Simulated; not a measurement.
The system is V(110).

The structure is that after relaxation.

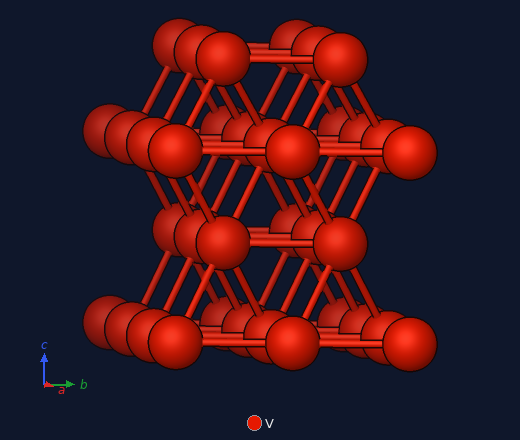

The structure (vanadium red). 3×2×1 cells are drawn. Some periodic images of atoms are drawn too.

The cell holds 4 atoms: 4 V. Its edges and angles: a = 2.615 Å, b = 2.615 Å, c = 24.406 Å, α = 90.0°, β = 90.0°, γ = 70.5°. Vacuum lies along c.

```xyz
4
Lattice="2.1355 -1.5100 0.0000 2.1355 1.5100 0.0000 0.0000 0.0000 24.4064" Properties=species:S:1:pos:R:3
V     0.0000    0.0000    9.0000
V     2.1355    0.0000   11.1355
V     0.0000    0.0000   13.2300
V     2.1355    0.0000   15.2031
```

Level of theory: plane-wave DFT, PBE, built-in PAW. Settings: cutoff 420 eV, 12×12×1 k-mesh, smearing width 0.1 eV, metal V, face 110, adsorbate Cs, site hollow, 4 layers, coverage 0. This run has no spin polarisation, although V can carry a moment. Values taken over the cell's volume include its vacuum. The main runs have no spin polarisation; a magnetic state could lie lower and would change these results.

Running mean over 2.135 Å of the planar mean; the ramp of the sawtooth is left out.

Question: Give the electron's electrostatic potential energy less the Fermi level against z at this level of theory.

In the vacuum the potential turns flat, and its height over the Fermi level, 4.79 eV, is the work function of the face beside that plateau.

Table of electron's electrostatic potential energy less the Fermi level by z:

```tsv
z (Å)	electron's electrostatic potential energy less the Fermi level (eV)
3	4.79
4	4.79
5	4.78
6	4.66
7	3.50
8	-3.01
9	-7.87
10	-7.76
11	-7.74
12	-8.01
13	-7.90
14	-8.88
15	-8.41
16	-4.63
17	2.67
18	4.48
19	4.68
20	4.70
21	4.70
```

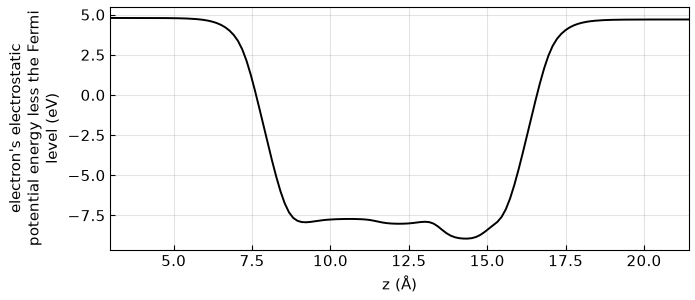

Electron's electrostatic potential energy less the Fermi level against z.

Measured cost of this study's runs, whether or not they are used above, all on 4 threads of Arm Neoverse V2, shared host:

| run | level | formula | atoms | k-mesh | cutoff | wall time |
| --- | --- | --- | --- | --- | --- | --- |
| relaxation of atoms | PBE | V | 4 | 12×12×1 | 420 eV | 19 s |
| relaxation of atoms and DOS | PBE | CsV16 | 17 | 6×6×1 | 420 eV | 9.3 min |
| SCF | PBE | CsV16 | 17 | 6×6×1 | 420 eV | 58 s |
| SCF | r2SCAN | CsV16 | 17 | 6×6×1 | 500 eV | 1.7 min |
| SCF | PBEsol | CsV16 | 17 | 6×6×1 | 420 eV | 58 s |
| SCF | LDA | CsV16 | 17 | 6×6×1 | 420 eV | 59 s |
| relaxation of atoms and DOS (altered settings) | PBE | CsV16 | 17 | 6×6×1 | 420 eV | 9.3 min |
| relaxation of atoms (altered settings) | PBE | V | 4 | 12×12×1 | 420 eV | 21 s |

[Logs are printed without paths, hosts, clocks, repeated set-up lines and the standing remarks that a program may print on its own settings, such as how far it seeks lower states.]

[Hosts, paths, dates, database ids (printed as entryN), source tags and the programs' standing remarks are cut or masked in the printed files.]

[Maps of the electrostatic potential energy from the program leave out the sawtooth potential of an applied field or a dipole correction, so their vacuum need not be flat; planar profiles and work functions include it.]
